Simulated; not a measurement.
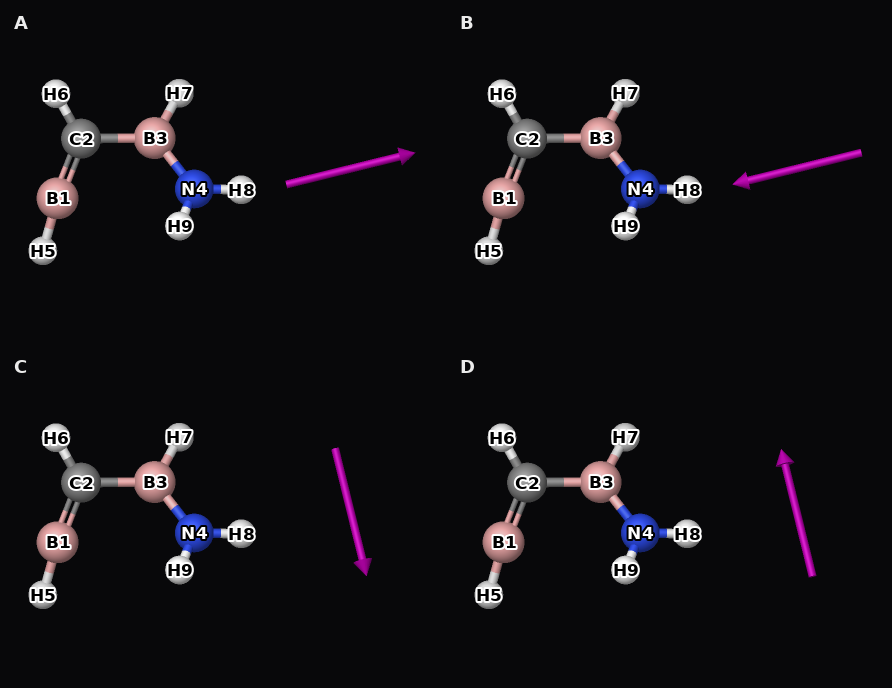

The same molecule four times, each with an arrow. The geometry was computed by an optimisation with PBE0-D4/def2-TZVP. No frequency run is at hand to confirm it as a minimum. Properties computed with RKS PBE0-D4/def2-TZVP.

> Which arrow points along the dipole moment, from the negative to the positive end?

C. The dipole moment is 1.75 D; it points from the side of H6 to the side of H9 (the outermost atoms at the two ends).

Run time: the PBE0-D4/def2-TZVP relaxation behind this (9 atoms in its input) took 45 s of wall time on 2 threads of AMD EPYC 7R13. The host was shared, so the time is rough. The program was a development build.
